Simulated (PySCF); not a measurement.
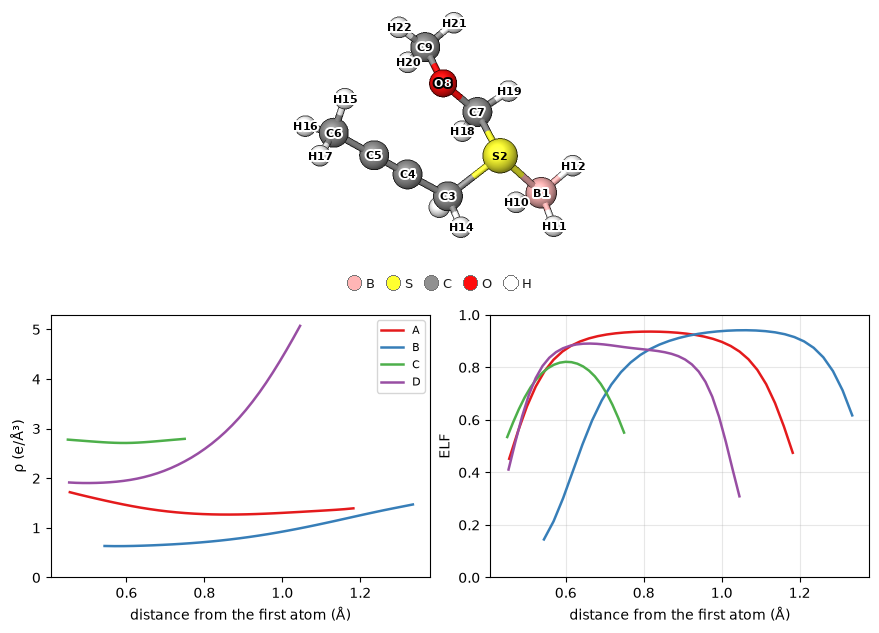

*C6H13BOS. Total electron density and ELF along straight lines between neighbouring atoms. The curves leave out the atomic cores. The structure is drawn too.*

Geometry: GFN2-xTB.

These are results of PBE0/pcSseg-1, SCF density, gas phase, non-relativistic (PySCF), not measurements.

```
atom    x (Å)    y (Å)    z (Å)
   B   1.1100  -3.1033   0.5554
   S   0.1644  -1.4260   1.0069
   C  -1.0370  -1.3528  -0.3927
   C  -1.7157  -0.0877  -0.4693
   C  -2.2585   0.9803  -0.5224
   C  -2.9264   2.2590  -0.5941
   C   1.4148  -0.2507   0.4035
   O   0.9168   1.0472   0.5078
   C   1.8513   2.0222   0.1118
   H   1.4223  -2.9851  -0.5860
   H   0.3098  -3.9510   0.7593
   H   2.0242  -3.1173   1.3097
   H  -0.4809  -1.5681  -1.3066
   H  -1.7397  -2.1640  -0.1950
   H  -2.6890   2.8425   0.2948
   H  -2.5951   2.8063  -1.4761
   H  -4.0055   2.1172  -0.6483
   H   1.6708  -0.5093  -0.6340
   H   2.3004  -0.4003   1.0381
   H   2.1487   1.8866  -0.9350
   H   2.7479   1.9910   0.7418
   H   1.3557   2.9826   0.2280
```

> Which curve belongs to which contact (B–S, C–C, C–O and C–S)? The first atom named is at distance zero.

Curve A: C–S (1.82 Å): ρ is about 1.3 e/Å³ halfway; the ELF peaks at about 0.95 between the atoms: localised, covalent bonding. Curve B: B–S (1.98 Å): ρ at the midpoint is about 0.91 e/Å³, with its minimum of 0.63 e/Å³ about 0.6 Å from B; the ELF peaks at about 0.95 between the atoms: a shared electron pair. Curve C: C–C (1.20 Å): ρ is about 2.7 e/Å³ halfway; the ELF peaks at about 0.80 between the atoms: a short, multiple covalent bond. Curve D: C–O (1.39 Å): ρ is about 2.2 e/Å³ halfway, with its minimum of 1.9 e/Å³ about 0.5 Å from C; the ELF peaks at about 0.90 between the atoms (a polar covalent bond).

Run time: the PBE0/pcSseg-1 NMR shielding run behind this (22 atoms in its input) took 2.9 min of wall time on one thread of Intel Xeon at 2.5 GHz, with a peak memory of 1.1 GiB. The host was shared with other jobs, which can slow a run.
